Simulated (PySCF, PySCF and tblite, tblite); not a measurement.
**C5H11NSe: a path driven as ring inversion, and NMR exchange**

Aim: the barrier and rate of ring inversion in C5H11NSe (`CN1CC[Se]CC1`), and what it does to NMR lines.

Computed with tblite 0.8.0 (tight binding) and PySCF 2.14.0 (DFT, with response routines of our own); each step states its level. Atoms count from 0 throughout.

### Step 1. The starting structure

18 atoms, charge 0, multiplicity 1; geometry from: force field or distance geometry start.

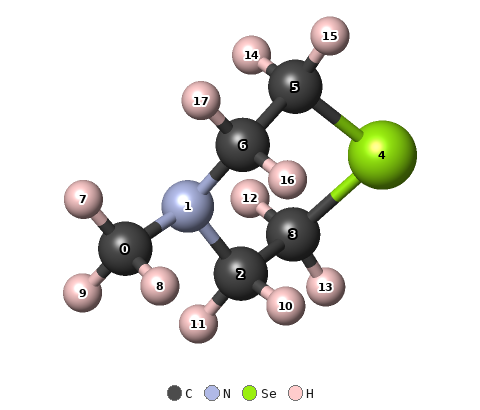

The starting geometry (carbon dark grey, nitrogen light blue, selenium green, hydrogen pink), atoms numbered.

### Step 2. GFN2-xTB relaxation, start minimum

Job settings and geometry (Å):

```
{"job": {"xc": "GFN2-xTB", "basis": "xTB", "kind": "relax"}, "charge": 0, "multiplicity": 1}
C      2.056600    -0.416900    -0.254000
N      0.587900    -0.221600    -0.381200
C      0.270500     1.198500    -0.183600
C     -1.190000     1.487100    -0.585100
Se    -2.411800     0.621100     0.682200
C     -1.605200    -1.118700     0.348700
C     -0.097600    -1.067600     0.621200
H      2.320800    -1.473300    -0.427800
H      2.417700    -0.115100     0.755400
H      2.573400     0.182900    -1.021400
H      0.440400     1.525600     0.861100
H      0.897500     1.824900    -0.846700
H     -1.392300     1.110300    -1.595000
H     -1.371600     2.573200    -0.556200
H     -1.792000    -1.420000    -0.696500
H     -2.079600    -1.856000     1.041500
H      0.090600    -0.705900     1.665000
H      0.275900    -2.122100     0.560700
```

Launch:

```console
$ OMP_NUM_THREADS=1 python ens_run.py task.json out
```

The driver reads the study from task.json and runs its stages one after another.

Output:

```text
step      E/eV     max force
  0    -609.61759    1.309
  1    -609.68426    0.518
  2    -609.71528    0.310
  3    -609.72431    0.254
  4    -609.73397    0.201
  5    -609.73973    0.158
  6    -609.74374    0.122
  7    -609.74509    0.091
  8    -609.74569    0.077
  9    -609.74595    0.044
 10    -609.74608    0.030
 11    -609.74617    0.029
 12    -609.74632    0.033
 13    -609.74651    0.037
 14    -609.74669    0.035
 15    -609.74684    0.041
 16    -609.74695    0.034
 17    -609.74704    0.029
 18    -609.74711    0.020
 19    -609.74716    0.020
 20    -609.74721    0.024
 21    -609.74728    0.028
 22    -609.74739    0.037
 23    -609.74749    0.031
 24    -609.74757    0.018
 25    -609.74762    0.020
 26    -609.74768    0.021
 27    -609.74777    0.028
 28    -609.74787    0.024
 29    -609.74795    0.018
 30    -609.74801    0.018
 31    -609.74807    0.025
 32    -609.74815    0.030
 33    -609.74822    0.021
 34    -609.74827    0.014
 35    -609.74830    0.014
 36    -609.74833    0.015
 37    -609.74835    0.012
 38    -609.74836    0.006
 39    -609.74837    0.005
 40    -609.74838    0.007
 41    -609.74838    0.005
 42    -609.74838    0.003
 43    -609.74838    0.002
```

Run time: 0.38 s. Hardware: 1 thread of Intel Xeon Platinum 8488C, shared host.

Gain 0.131 eV; displacement 0.05 Å root mean square.

### Step 3. Relaxed scan, ring torsion 3 driven

Job settings and geometry (Å):

```
{"job": {"xc": "GFN2-xTB", "basis": "xTB", "coordinate": [["t", [3, 4, 5, 6], 1.0]], "kind": "drive"}, "charge": 0, "multiplicity": 1}
C      2.030829    -0.416803    -0.266197
N      0.599034    -0.211647    -0.327447
C      0.260541     1.191533    -0.164425
C     -1.168161     1.486232    -0.584283
Se    -2.449281     0.609409     0.617098
C     -1.583183    -1.132195     0.352060
C     -0.094548    -1.047820     0.636822
H      2.248253    -1.467343    -0.454019
H      2.462008    -0.137014     0.707742
H      2.509452     0.178607    -1.042476
H      0.415125     1.526327     0.878873
H      0.930011     1.772631    -0.806352
H     -1.358017     1.110428    -1.590804
H     -1.370190     2.556633    -0.546197
H     -1.759996    -1.427921    -0.683123
H     -2.067110    -1.839474     1.025540
H      0.063436    -0.688373     1.671331
H      0.323036    -2.056892     0.564203
```

Output:

```text
point  coordinate     E/eV
  0     40.700     -609.70608
  1     27.600     -609.61846
  2     14.200     -609.51819
  3      0.600     -609.44482
  4    -13.200     -609.41224
  5    -27.000     -609.42918
  6    -40.500     -609.48372
  7    -53.700     -609.54725
```

Wall time 1.9 s (1 thread of Intel Xeon Platinum 8488C, shared host).

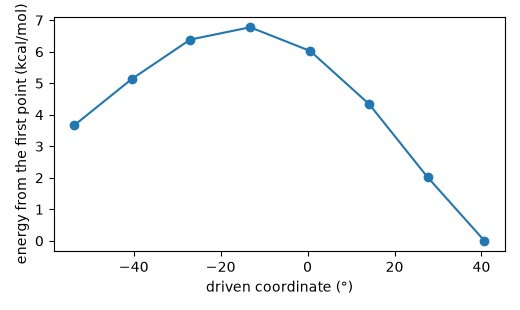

Energy along the scan.

### Step 4. Relaxed scan, ring torsion 0 driven

Job settings and geometry (Å):

```
{"job": {"xc": "GFN2-xTB", "basis": "xTB", "coordinate": [["t", [6, 1, 2, 3], 1.0]], "kind": "drive"}, "charge": 0, "multiplicity": 1}
C      2.011958    -0.373076    -0.388846
N      0.578945    -0.202458    -0.337645
C      0.161995     1.143287     0.024236
C     -1.125954     1.499547    -0.715964
Se    -2.167151    -0.135134    -1.070483
C     -1.553549    -0.999967     0.576535
C     -0.046694    -1.208865     0.500325
H      2.234689    -1.381357    -0.735898
H      2.496032    -0.226824     0.589803
H      2.432973     0.336247    -1.099570
H      0.026293     1.244022     1.113165
H      0.941783     1.848675    -0.272471
H     -0.914402     1.930526    -1.694087
H     -1.745349     2.194045    -0.145198
H     -2.086468    -1.943830     0.683562
H     -1.839162    -0.339360     1.397980
H      0.374767    -1.209049     1.524779
H      0.166604    -2.179301     0.044209
```

Output:

```text
point  coordinate     E/eV
  0    -74.400     -609.54626
  1    -60.600     -609.55795
  2    -47.700     -609.57812
  3    -34.800     -609.55716
  4    -21.700     -609.52590
  5     -8.500     -609.50910
  6      5.000     -609.52431
  7     18.200     -609.56785
  8     31.100     -609.60914
  9     43.700     -609.61340
 10     56.400     -609.57029
 11     70.400     -609.53140
```

Wall time 4.5 s (1 thread of Intel Xeon Platinum 8488C, shared host).

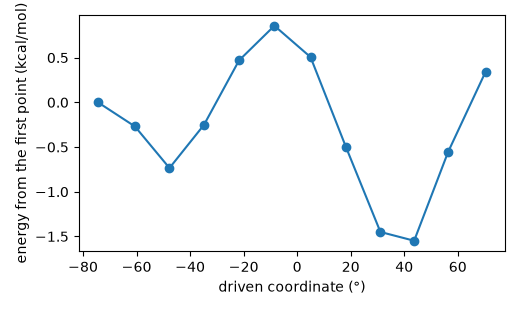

Energy along the scan.

### Step 5. Relaxed scan, ring torsion 3 driven

Job settings and geometry (Å):

```
{"job": {"xc": "GFN2-xTB", "basis": "xTB", "coordinate": [["t", [3, 4, 5, 6], 1.0]], "kind": "drive"}, "charge": 0, "multiplicity": 1}
C      1.703960    -0.003567     0.720028
N      0.810391    -0.430715    -0.336532
C      0.222817     0.665956    -1.072056
C     -0.562571     1.687071    -0.240238
Se    -1.701861     0.798684     1.115924
C     -1.598357    -0.967214     0.254922
C     -0.155694    -1.442921     0.077164
H      2.274993    -0.866099     1.063115
H      1.192558     0.441870     1.584801
H      2.401028     0.726833     0.310953
H      1.034231     1.200277    -1.579368
H     -0.419340     0.236150    -1.844535
H     -1.205633     2.291385    -0.881801
H      0.107749     2.346526     0.311987
H     -2.117043    -0.877259    -0.701482
H     -2.155284    -1.654419     0.891981
H      0.195497    -1.885091     1.011141
H     -0.158692    -2.233842    -0.687436
```

Output:

```text
point  coordinate     E/eV
  0     43.300     -609.50785
  1     29.300     -609.46950
  2     15.100     -609.46563
  3      1.100     -609.50429
  4    -12.800     -609.56811
  5    -26.600     -609.64628
  6    -40.000     -609.72098
  7    -53.000     -609.74626
```

Run time: 2.5 s. Hardware: 1 thread of Intel Xeon Platinum 8488C, shared host.

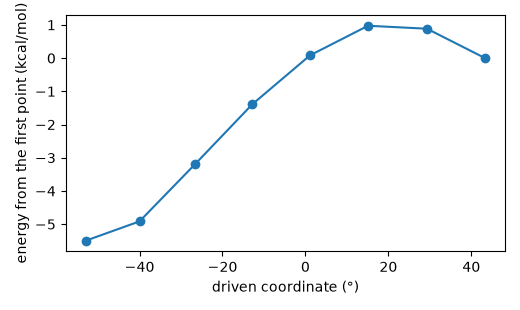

Energy along the scan.

### Step 6. Nudged elastic band, leg 1

Job settings and geometry (Å):

```
{"job": {"xc": "GFN2-xTB", "basis": "xTB", "kind": "neb"}, "charge": 0, "multiplicity": 1}
C      2.030829    -0.416803    -0.266197
N      0.599034    -0.211647    -0.327447
C      0.260541     1.191533    -0.164425
C     -1.168161     1.486232    -0.584283
Se    -2.449281     0.609409     0.617098
C     -1.583183    -1.132195     0.352060
C     -0.094548    -1.047820     0.636822
H      2.248253    -1.467343    -0.454019
H      2.462008    -0.137014     0.707742
H      2.509452     0.178607    -1.042476
H      0.415125     1.526327     0.878873
H      0.930011     1.772631    -0.806352
H     -1.358017     1.110428    -1.590804
H     -1.370190     2.556633    -0.546197
H     -1.759996    -1.427921    -0.683123
H     -2.067110    -1.839474     1.025540
H      0.063436    -0.688373     1.671331
H      0.323036    -2.056892     0.564203
```

Output:

```text
image   E - E0 / eV
  0       0.0000
  1       0.0674
  2       0.2046
  3       0.3230
  4       0.3077
  5       0.2056
  6       0.1679
```

Run time: 1.8 s. Hardware: 1 thread of Intel Xeon Platinum 8488C, shared host; peak memory 0.2 GiB.

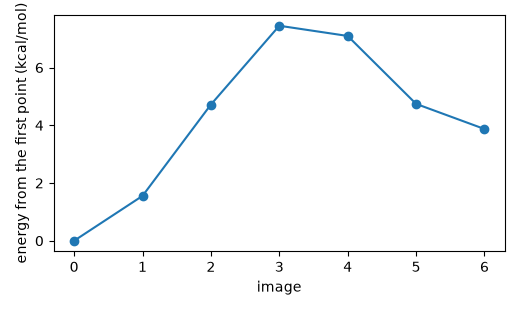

Energy along the band.

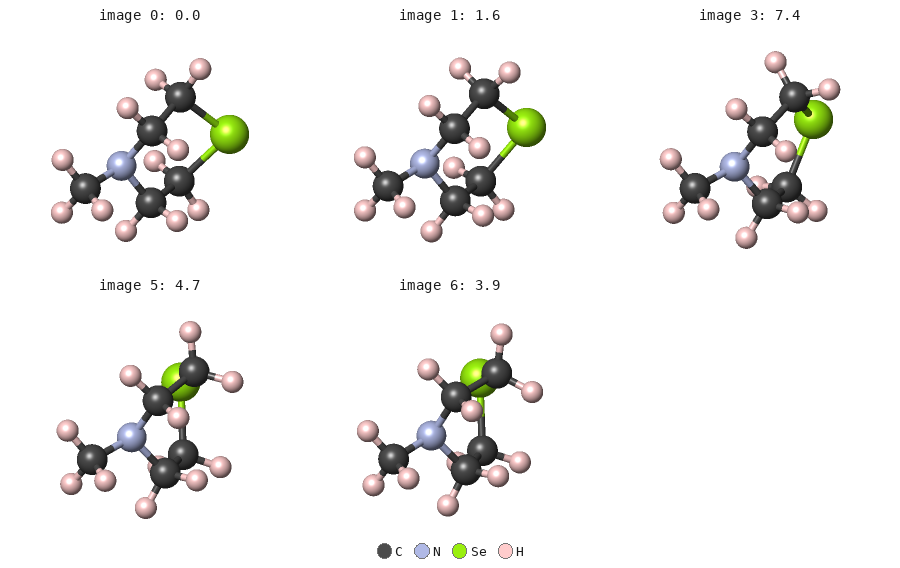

Images along the band, with energies in kcal/mol.

### Step 7. Saddle search, leg 1

Job settings and geometry (Å):

```
{"job": {"xc": "GFN2-xTB", "basis": "xTB", "kind": "saddle"}, "charge": 0, "multiplicity": 1}
C      1.977505    -0.407037    -0.410352
N      0.548418    -0.189728    -0.329194
C      0.217413     1.193422    -0.022156
C     -1.071643     1.600733    -0.704371
Se    -2.523173     0.293187    -0.409978
C     -1.580729    -1.201917     0.491485
C     -0.065875    -1.083291     0.634471
H      2.165356    -1.440926    -0.696169
H      2.495430    -0.207853     0.540872
H      2.391973     0.242466    -1.179987
H      0.142788     1.353440     1.067428
H      1.012311     1.843788    -0.397833
H     -0.927456     1.663506    -1.782562
H     -1.433091     2.558521    -0.327663
H     -1.840994    -2.077783    -0.101143
H     -2.050135    -1.294500     1.472645
H      0.180774    -0.766140     1.665247
H      0.361128    -2.079888     0.489261
```

Output:

```text
step      E/eV     max force
  0    -609.42540   0.0760
  1    -609.41569   0.0981
  2    -609.41372   0.1100
  3    -609.41234   0.1270
  4    -609.41458   0.0144
  5    -609.41458   0.0033
lowest wavenumbers (cm-1): -142.7 67.5 145.6 214.6 254.8 353.5
```

It took 2.8 s on 1 thread of Intel Xeon Platinum 8488C, shared host; peak memory 0.2 GiB.

Point group C1; 1 imaginary mode, 143i cm⁻¹, carried by C5, H14, H15, Se4. Steps downhill from it reached both ends.

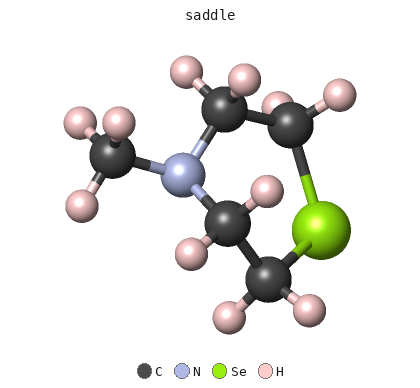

The saddle point.

### Step 8. Nudged elastic band, leg 3

Job settings and geometry (Å):

```
{"job": {"xc": "GFN2-xTB", "basis": "xTB", "kind": "neb"}, "charge": 0, "multiplicity": 1}
C      1.978953    -0.554587    -0.331871
N      0.573176    -0.224370    -0.332889
C      0.365592     1.212112    -0.334777
C     -1.118330     1.552868    -0.295503
Se    -2.133395     0.109761    -1.146148
C     -1.588545    -1.210096     0.211680
C     -0.185576    -0.882595     0.719276
H      2.095021    -1.633580    -0.420596
H      2.498474    -0.213709     0.577861
H      2.451198    -0.085424    -1.194279
H      0.875581     1.700861     0.518652
H      0.805985     1.595476    -1.259060
H     -1.333339     2.478509    -0.827822
H     -1.496119     1.637941     0.725626
H     -1.610627    -2.175749    -0.292674
H     -2.324625    -1.209914     1.017869
H     -0.234485    -0.262936     1.629226
H      0.314791    -1.815870     0.988535
```

Output:

```text
image   E - E0 / eV
  0       0.0000
  1       0.0245
  2       0.0624
  3       0.0689
  4       0.0268
  5      -0.0220
  6      -0.0378
```

Run time: 1.6 s. Hardware: 1 thread of Intel Xeon Platinum 8488C, shared host; peak memory 0.2 GiB.

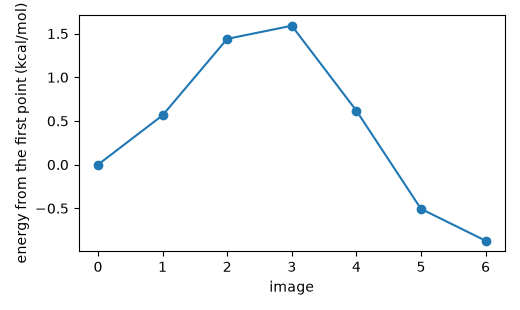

Energy along the band.

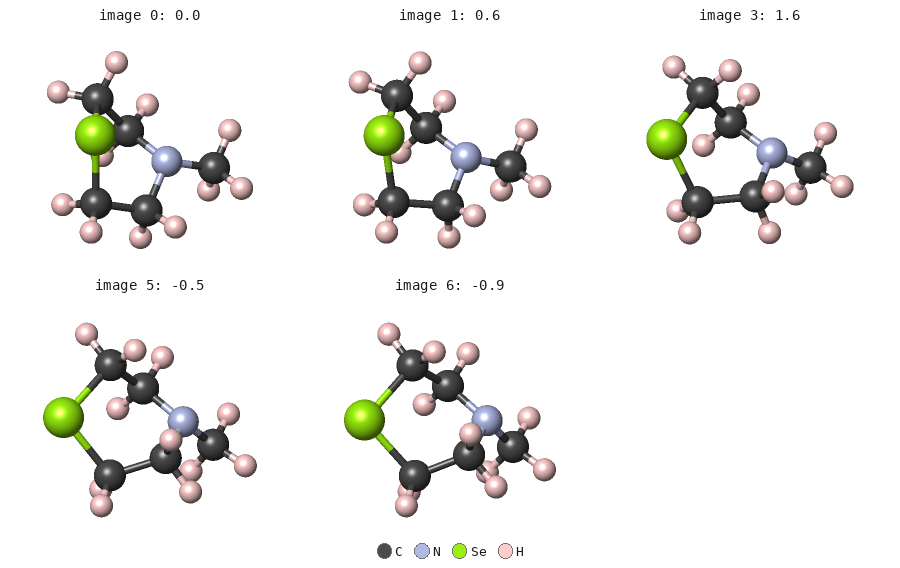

Images along the band, with energies in kcal/mol.

### Step 9. Saddle search, leg 3

Job settings and geometry (Å):

```
{"job": {"xc": "GFN2-xTB", "basis": "xTB", "kind": "saddle"}, "charge": 0, "multiplicity": 1}
C      2.028701    -0.451987     0.001398
N      0.628172    -0.321562    -0.325594
C      0.273514     1.046156    -0.711288
C     -0.986669     1.607265    -0.074539
Se    -2.545150     0.465743    -0.429941
C     -1.610435    -1.211187     0.046645
C     -0.246638    -0.937254     0.651408
H      2.268635    -1.506359     0.134535
H      2.314920     0.089095     0.917832
H      2.621410    -0.070637    -0.829333
H      1.096907     1.729587    -0.458649
H      0.149863     1.061132    -1.802089
H     -1.214091     2.583281    -0.503886
H     -0.891142     1.716701     1.007286
H     -1.493144    -1.786402    -0.871602
H     -2.247446    -1.756264     0.743756
H     -0.339694    -0.353723     1.583954
H      0.192285    -1.903586     0.920106
```

Output:

```text
step      E/eV     max force
  0    -609.51157   0.0291
  1    -609.50985   0.0681
  2    -609.51120   0.0174
  3    -609.51011   0.0302
  4    -609.50995   0.0175
  5    -609.50998   0.0017
lowest wavenumbers (cm-1): -68.8 157.8 203.4 236.2 262.9 333.8
```

Run time: 2.8 s. Hardware: 1 thread of Intel Xeon Platinum 8488C, shared host; peak memory 0.2 GiB.

Point group C1; 1 imaginary mode, 69i cm⁻¹, carried by C0, C2, C5, Se4. Steps downhill from it reached both ends.

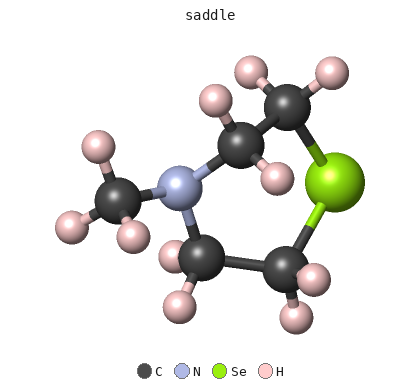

The saddle point.

### Step 10. Nudged elastic band, leg 5

Job settings and geometry (Å):

```
{"job": {"xc": "GFN2-xTB", "basis": "xTB", "kind": "neb"}, "charge": 0, "multiplicity": 1}
C      1.703960    -0.003567     0.720028
N      0.810391    -0.430715    -0.336532
C      0.222817     0.665956    -1.072056
C     -0.562571     1.687071    -0.240238
Se    -1.701861     0.798684     1.115924
C     -1.598357    -0.967214     0.254922
C     -0.155694    -1.442921     0.077164
H      2.274993    -0.866099     1.063115
H      1.192558     0.441870     1.584801
H      2.401028     0.726833     0.310953
H      1.034231     1.200277    -1.579368
H     -0.419340     0.236150    -1.844535
H     -1.205633     2.291385    -0.881801
H      0.107749     2.346526     0.311987
H     -2.117043    -0.877259    -0.701482
H     -2.155284    -1.654419     0.891981
H      0.195497    -1.885091     1.011141
H     -0.158692    -2.233842    -0.687436
```

Output:

```text
image   E - E0 / eV
  0       0.0000
  1       0.0254
  2       0.0672
  3       0.0648
  4      -0.0578
  5      -0.1623
  6      -0.2061
```

Run time: 1.8 s. Hardware: 1 thread of Intel Xeon Platinum 8488C, shared host; peak memory 0.2 GiB.

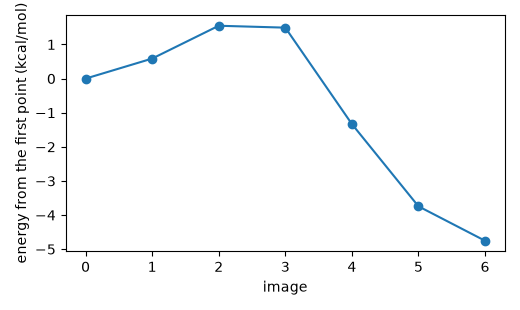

Energy along the band.

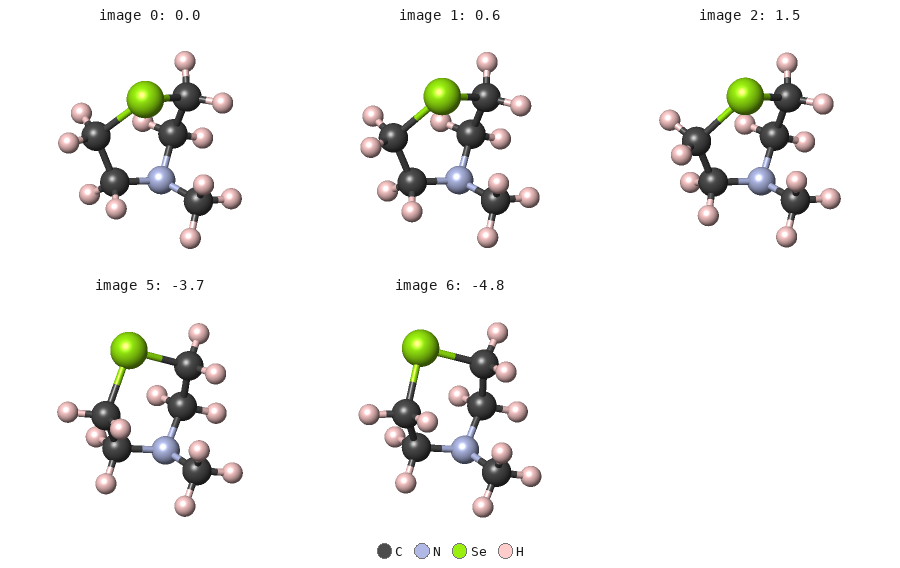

Images along the band, with energies in kcal/mol.

### Step 11. Saddle search, leg 5

Job settings and geometry (Å):

```
{"job": {"xc": "GFN2-xTB", "basis": "xTB", "kind": "saddle"}, "charge": 0, "multiplicity": 1}
C      1.581530    -0.006820     0.825601
N      0.834815    -0.411808    -0.345609
C      0.308811     0.689526    -1.122859
C     -0.503873     1.725023    -0.345389
Se    -1.736554     0.888275     0.962969
C     -1.532512    -1.013849     0.441133
C     -0.149902    -1.442074    -0.093868
H      2.119871    -0.874459     1.208756
H      0.957463     0.397196     1.634733
H      2.309422     0.747579     0.531239
H      1.156369     1.208369    -1.586708
H     -0.299998     0.263273    -1.924272
H     -1.096736     2.338846    -1.023715
H      0.151350     2.372769     0.239451
H     -2.309549    -1.204586    -0.299602
H     -1.784501    -1.560483     1.351257
H      0.304120    -2.157532     0.594429
H     -0.310125    -1.959247    -1.047546
```

Output:

```text
step      E/eV     max force
  0    -609.47462   0.0512
  1    -609.46699   0.0811
  2    -609.46112   0.2038
  3    -609.46515   0.0264
  4    -609.46302   0.0515
  5    -609.46418   0.0127
  6    -609.46322   0.0119
  7    -609.46278   0.0285
  8    -609.46282   0.0014
lowest wavenumbers (cm-1): -122.1 95.9 179.5 232.5 268.6 337.6
```

It took 4.2 s on 1 thread of Intel Xeon Platinum 8488C, shared host; peak memory 0.2 GiB.

Point group C1; 1 imaginary mode, 122i cm⁻¹, carried by C5, H15, H14. Steps downhill from it reached both ends.

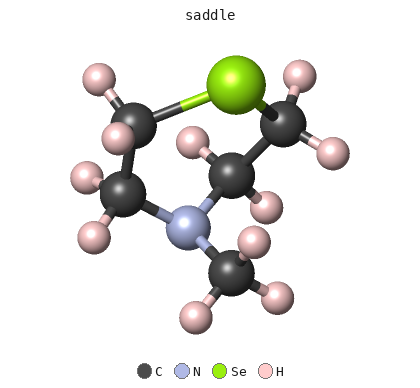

The saddle point.

(Part 1 of 4 ends here.)
